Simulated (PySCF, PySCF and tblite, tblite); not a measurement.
# C₈H₁₂O: conformers and averaged spectra, part 4 of 4

PySCF and tblite. Atoms count from 0. Earlier steps stand in the parts before.

## 15. Shieldings, conformer 9: CAM-B3LYP/pcSseg-1 in acetone

What the job is given:

```
{"job": {"xc": "CAM-B3LYP", "basis": "pcSseg-1", "solvent": "acetone", "kind": "nmr", "pop": false}, "charge": 0, "multiplicity": 1}
C      2.631660     0.010068    -1.105316
C      1.858489     0.019761    -0.192528
C      0.925270     0.024100     0.918940
C      0.091057    -1.268742     0.949840
C     -0.667197    -1.552873    -0.343529
C     -1.587619    -0.412334    -0.789408
O     -0.861241     0.658387    -1.350182
C     -0.485538     1.694831    -0.476178
C      0.037990     1.281519     0.906304
H      3.303458     0.004553    -1.910743
H      1.513671     0.049642     1.847073
H      0.759948    -2.109876     1.148994
H     -0.615692    -1.201157     1.781995
H     -1.265248    -2.457288    -0.212187
H      0.048415    -1.726385    -1.149151
H     -2.235225    -0.776108    -1.594585
H     -2.226291    -0.073547     0.036163
H     -1.336720     2.381197    -0.325553
H      0.295412     2.230497    -1.022611
H     -0.799048     1.110609     1.587547
H      0.605527     2.130087     1.294643
```

What it wrote:

```text
coarse grid: 17216 points
cycle   1  E = -386.8036702045  dE =  1.503e+00  |g| = 6.318e-01  |ddm| = 4.150e+00
cycle   2  E = -386.8006511788  dE =  3.019e-03  |g| = 6.997e-01  |ddm| = 1.113e+00
cycle   3  E = -386.8828624602  dE = -8.221e-02  |g| = 7.904e-02  |ddm| = 5.944e-01
cycle   4  E = -386.8839143056  dE = -1.052e-03  |g| = 2.759e-02  |ddm| = 7.687e-02
cycle   5  E = -386.8840880779  dE = -1.738e-04  |g| = 6.371e-03  |ddm| = 2.960e-02
cycle   6  E = -386.8840961451  dE = -8.067e-06  |g| = 2.232e-03  |ddm| = 7.933e-03
final grid: 165336 points
cycle   7  E = -386.9748918549  dE = -4.715e-05  |g| = 6.179e-03  |ddm| = 3.469e-02
cycle   8  E = -386.9748877394  dE =  4.116e-06  |g| = 7.682e-03  |ddm| = 1.098e-02
cycle   9  E = -386.9749007676  dE = -1.303e-05  |g| = 9.313e-04  |ddm| = 5.715e-03
cycle  10  E = -386.9749009513  dE = -1.837e-07  |g| = 2.908e-04  |ddm| = 7.627e-04
cycle  11  E = -386.9749009699  dE = -1.865e-08  |g| = 8.756e-05  |ddm| = 2.985e-04
cycle  12  E = -386.9749009713  dE = -1.398e-09  |g| = 2.635e-05  |ddm| = 8.642e-05
cycle  13  E = -386.9749009714  dE = -1.455e-10  |g| = 4.688e-06  |ddm| = 2.981e-05
converged SCF energy = -386.9749009714

GIAO shielding tensors (ppm)
atom      isotropic    diamagn.    paramagn.     s11        s22        s33       span
  0 C      105.301     258.541    -153.239     33.084     36.153    246.667    213.584
  1 C       91.753     266.254    -174.502    -11.426    -10.762    297.446    308.873
  2 C      155.687     242.911     -87.224    150.375    156.383    160.302      9.927
  3 C      146.901     245.230     -98.329    135.368    148.846    156.488     21.120
  4 C      151.677     246.869     -95.192    137.557    151.363    166.110     28.553
  5 C      114.291     243.428    -129.137     80.519    106.685    155.669     75.149
  6 O      302.705     400.213     -97.509    277.310    293.297    337.507     60.197
  7 C      115.098     240.209    -125.112     81.819    100.382    163.093     81.275
  8 C      148.823     248.727     -99.904    133.591    145.090    167.788     34.197
  9 H       29.795      34.691      -4.895     24.369     24.492     40.526     16.157
 10 H       28.695      28.262       0.432     25.082     25.600     35.401     10.319
 11 H       29.783      29.333       0.450     25.202     27.888     36.259     11.057
 12 H       30.298      30.698      -0.401     26.385     28.022     36.486     10.101
 13 H       30.187      29.031       1.156     25.049     28.146     37.366     12.316
 14 H       29.625      30.800      -1.175     26.368     28.682     33.825      7.458
 15 H       27.729      28.308      -0.579     21.793     27.430     33.963     12.170
 16 H       28.298      30.015      -1.717     24.603     27.004     33.285      8.682
 17 H       27.715      27.872      -0.156     22.158     27.207     33.780     11.622
 18 H       27.518      29.298      -1.780     23.815     26.011     32.727      8.911
 19 H       29.761      31.586      -1.826     26.830     27.503     34.950      8.120
 20 H       29.857      29.434       0.423     25.338     27.613     36.620     11.281
```

Run time: 27 s. Hardware: 1 thread of AMD EPYC 9R45, shared host; peak memory 1.3 GiB.

This run: HOMO -8.44 eV, LUMO 2.22 eV; dipole 2.65 D.

## 16. Boltzmann average: properties at CAM-B3LYP/pcSseg-1 in acetone

What the job is given:

```
{"job": {"study": "conf", "smiles": "C#C[C@@H]1CCCOCC1", "search": {"seed": 2137, "n_embed": 60, "ff_keep": 14, "window": 3.0, "nmax": 9, "temps": [180, 230, 298.15, 330, 400], "t_ref": 298.15, "order": 0.0005}, "level": {"nmr": {"xc": "CAM-B3LYP", "basis": "pcSseg-1", "solvent": "acetone"}}, "kind": "conf"}, "charge": 0, "multiplicity": 1}
C      3.637364    -0.052286     0.183997
C      2.457887     0.018013     0.372341
C      1.021255     0.100762     0.576423
C      0.347918    -1.170289     0.033457
C     -1.090898    -1.323004     0.529429
C     -2.115951    -0.580294    -0.340768
O     -1.673886     0.630642    -0.905056
C     -1.024857     1.526890    -0.029146
C      0.498458     1.380851    -0.088343
H      4.672789    -0.112878     0.027108
H      0.837331     0.158258     1.658105
H      0.363865    -1.151637    -1.057595
H      0.932239    -2.032307     0.364176
H     -1.152569    -0.970796     1.562029
H     -1.370864    -2.377950     0.533624
H     -2.383532    -1.191879    -1.206885
H     -3.028892    -0.406929     0.253053
H     -1.393123     1.412972     0.997874
H     -1.293340     2.529904    -0.379385
H      0.957309     2.247074     0.393352
H      0.792578     1.381826    -1.140056
```

What it wrote:

```text
conformer  sym    E(xTB)   E(DFT)   G(298.15 K)  weight  dipole/D
    1     C1      0.000    0.314    0.352   0.2017    1.568
    2     C1      0.063    0.105    0.264   0.2342    1.103
    3     C1      0.276    0.000    0.000   0.3657    1.971
    4     C1      0.244    1.313    1.624   0.0236    1.364
    5     C1      0.388    1.314    1.612   0.0241    1.780
    6     C1      0.511    1.752    1.966   0.0132    1.083
    7     C1      0.819    1.819    1.822   0.0169    1.253
    8     C1      0.868    2.128    2.273   0.0079    1.978
    9     C1      1.334    0.556    0.697   0.1128    2.649

mean shielding (ppm) by class
class atoms           180 K      230 K   298.15 K      330 K      400 K
  0 C  0            108.647    108.577     108.54    108.534    108.536
  1 C  1             87.776     87.828     87.849     87.848     87.837
  2 C  2            153.057    153.352    153.605    153.686    153.812
  3 C  3            149.569    149.267    148.933    148.801    148.558
  4 C  4            152.991    152.931    152.901      152.9    152.918
  5 C  5            112.951    112.902    112.784    112.723    112.594
  6 O  6            302.802    302.288    301.534    301.199     300.54
  7 C  7            115.491    115.395    115.261    115.201    115.083
  8 C  8            142.201    142.477    142.769    142.883    143.096
  9 H  9             29.887     29.885     29.883     29.883     29.883
 10 H  10             29.18     29.154     29.131     29.123     29.111
 11 H  11            30.006     30.005     30.003     30.002     29.999
 12 H  12            29.854     29.855     29.851     29.848     29.841
 13 H  13             30.07     30.078     30.084     30.085     30.087
 14 H  14            29.735      29.74     29.749     29.754     29.763
 15 H  15            27.916     27.918     27.916     27.914     27.908
 16 H  16            27.838     27.851     27.862     27.866     27.872
 17 H  17            28.031     28.007     27.987     27.981      27.97
 18 H  18            27.793     27.786     27.775     27.769     27.758
 19 H  19            29.816     29.811     29.805     29.802     29.798
 20 H  20            29.981     29.963     29.945     29.938     29.926
```

The search (ETKDG, MMFF94s, GFN2-xTB) embedded 60 structures, kept 12 distinct ones after the force field and 12 after xTB; 9 were carried on (window 3.0 kcal/mol at the search's own energies). Energies: CAM-B3LYP/pcSseg-1 in acetone with D3(BJ).

The conformers at 298 K:

| no. | group | mirror pair | ΔE xTB | ΔE DFT | ΔG | weight (%) | μ (D) | A, B, C (GHz) |
| --- | --- | --- | --- | --- | --- | --- | --- | --- |
| 1 | C1 | no | 0.00 | 0.31 | 0.35 | 20.2 | 1.57 | 3.03, 1.18, 0.92 |
| 2 | C1 | no | 0.06 | 0.10 | 0.26 | 23.4 | 1.10 | 2.49, 1.39, 1.19 |
| 3 | C1 | no | 0.28 | 0.00 | 0.00 | 36.6 | 1.97 | 3.25, 1.12, 0.91 |
| 4 | C1 | no | 0.24 | 1.31 | 1.62 | 2.4 | 1.36 | 2.89, 1.21, 1.00 |
| 5 | C1 | no | 0.39 | 1.31 | 1.61 | 2.4 | 1.78 | 2.98, 1.19, 0.99 |
| 6 | C1 | no | 0.51 | 1.75 | 1.97 | 1.3 | 1.08 | 3.18, 1.14, 0.90 |
| 7 | C1 | no | 0.82 | 1.82 | 1.82 | 1.7 | 1.25 | 3.22, 1.11, 0.90 |
| 8 | C1 | no | 0.87 | 2.13 | 2.27 | 0.8 | 1.98 | 2.49, 1.38, 1.17 |
| 9 | C1 | no | 1.33 | 0.56 | 0.70 | 11.3 | 2.65 | 2.06, 1.62, 1.40 |

Energies in kcal/mol. ΔG holds xTB vibrations and rotation, symmetry numbers and mirror pairs.

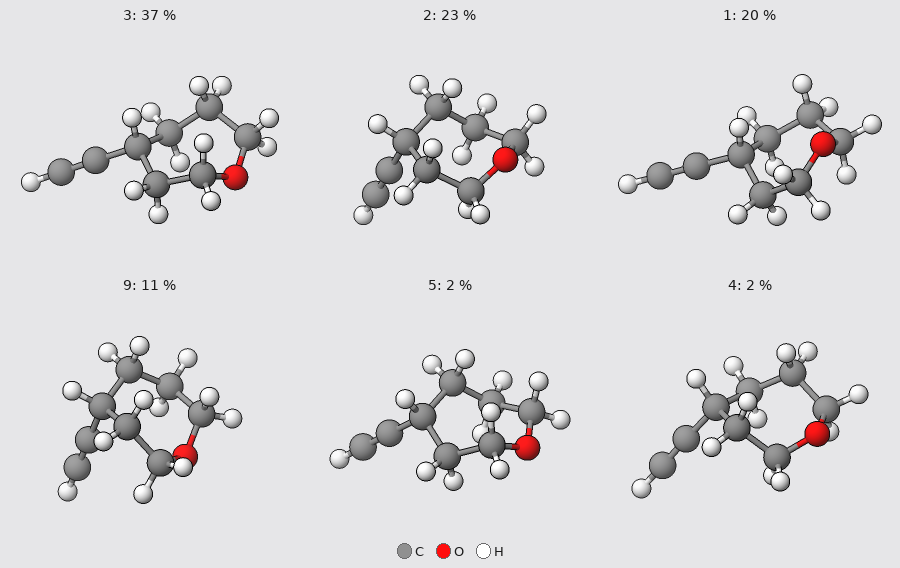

The conformers with their weights.

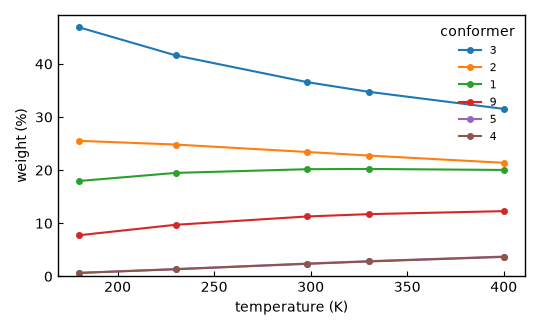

Weights against temperature.

How the weights hang on the way they are made:

| scheme | 3 | 2 | 1 | 9 | 5 | 4 | mean μ (D) |
| --- | --- | --- | --- | --- | --- | --- | --- |
| DFT free energy | 37 | 23 | 20 | 11 | 2 | 2 | 1.72 |
| DFT energy, symmetry counted | 32 | 26 | 19 | 12 | 3 | 3 | 1.70 |
| DFT energy alone | 32 | 26 | 19 | 12 | 3 | 3 | 1.70 |
| xTB energy, symmetry counted | 13 | 19 | 21 | 2 | 11 | 14 | 1.51 |
| xTB free energy | 17 | 18 | 25 | 2 | 8 | 10 | 1.53 |
| lowest conformer only | 100 | 0 | 0 | 0 | 0 | 0 | 1.97 |
| equal weights | 11 | 11 | 11 | 11 | 11 | 11 | 1.64 |
| conformers found from three starts alone | 0 | 0 | 89 | 0 | 11 | 0 | 1.59 |

Shifts against references run at the same level (13C TMS 186.0, 1H TMS 31.76 ppm of shielding), by class of atoms, at 298 K:

| atoms | environment | no. 3 | no. 2 | no. 1 | average |
| --- | --- | --- | --- | --- | --- |
| C1 | alkyne carbon | 98.9 | 97.0 | 99.6 | 98.1 |
| C0 | terminal alkyne carbon | 76.2 | 79.2 | 76.2 | 77.4 |
| C5 | sp3 CH2 bonded to O | 73.4 | 73.0 | 72.1 | 73.2 |
| C7 | sp3 CH2 bonded to O | 70.7 | 68.3 | 72.5 | 70.7 |
| C8 | sp3 CH2 in a ring | 45.4 | 43.4 | 43.1 | 43.2 |
| C3 | sp3 CH2 in a ring | 36.0 | 31.3 | 43.2 | 37.0 |
| C4 | sp3 CH2 in a ring | 33.6 | 28.7 | 36.9 | 33.1 |
| C2 | propargylic sp3 CH | 35.6 | 31.8 | 28.7 | 32.4 |
| H18 | hydrogen on an sp3 CH2 bonded to O | 4.03 | 3.75 | 3.99 | 3.98 |
| H16 | hydrogen on an sp3 CH2 bonded to O | 4.00 | 3.85 | 4.00 | 3.90 |
| H15 | hydrogen on an sp3 CH2 bonded to O | 3.88 | 4.00 | 3.43 | 3.84 |
| H17 | hydrogen on an sp3 CH2 bonded to O | 3.46 | 3.94 | 3.96 | 3.77 |
| H10 | hydrogen on a propargylic sp3 CH | 2.25 | 3.05 | 2.53 | 2.63 |
| H14 | hydrogen on an sp3 CH2 in a ring | 1.86 | 2.57 | 1.63 | 2.01 |
| H19 | hydrogen on an sp3 CH2 in a ring | 1.96 | 1.82 | 2.03 | 1.95 |
| H12 | hydrogen on an sp3 CH2 in a ring | 1.97 | 1.74 | 2.12 | 1.91 |
| H9 | hydrogen on a terminal alkyne carbon | 1.86 | 1.86 | 1.88 | 1.87 |
| H20 | hydrogen on an sp3 CH2 in a ring | 1.67 | 1.71 | 2.07 | 1.81 |
| H11 | hydrogen on an sp3 CH2 in a ring | 1.76 | 1.85 | 1.47 | 1.75 |
| H13 | hydrogen on an sp3 CH2 in a ring | 1.78 | 1.61 | 1.61 | 1.67 |
| O6 | ether oxygen | 303.6 (σ) | 303.1 (σ) | 302.4 (σ) | 301.5 (σ) |

Effective distances for nuclear Overhauser effects, ⟨r⁻⁶⟩^(−1/6) over all pairs of two classes (Å): H13···H14 1.76; H11···H12 1.77; H19···H20 1.77; H15···H16 1.78; H17···H18 1.78; H13···H16 2.41; H14···H15 2.41; H17···H19 2.47.

## 17. What came out

This closing draws on all 4 parts.

```
                                           quantity                                                                       value
                                         conformers                         9; the first in weight is no. 3 (C1), 37 % at 298 K
                            root-mean-square dipole                                                                      1.78 D
averaged 13C shifts (CAM-B3LYP/pcSseg-1 in acetone)                          98.1, 77.4, 73.2, 70.7, 43.2, 37.0, 33.1, 32.4 ppm
 averaged 1H shifts (CAM-B3LYP/pcSseg-1 in acetone)  3.98, 3.90, 3.84, 3.77, 2.63, 2.01, 1.95, 1.91, 1.87, 1.81, 1.75, 1.67 ppm
```

Conformer 3 leads with 37 % at 298 K, and its share goes from 47 % at 180 K to 32 % at 400 K. xTB puts no. 1 lowest, DFT no. 3. Among conformers over 5 %, C3 differs by 11.9 ppm, while the average moves by 1.0 ppm from 180 to 400 K.
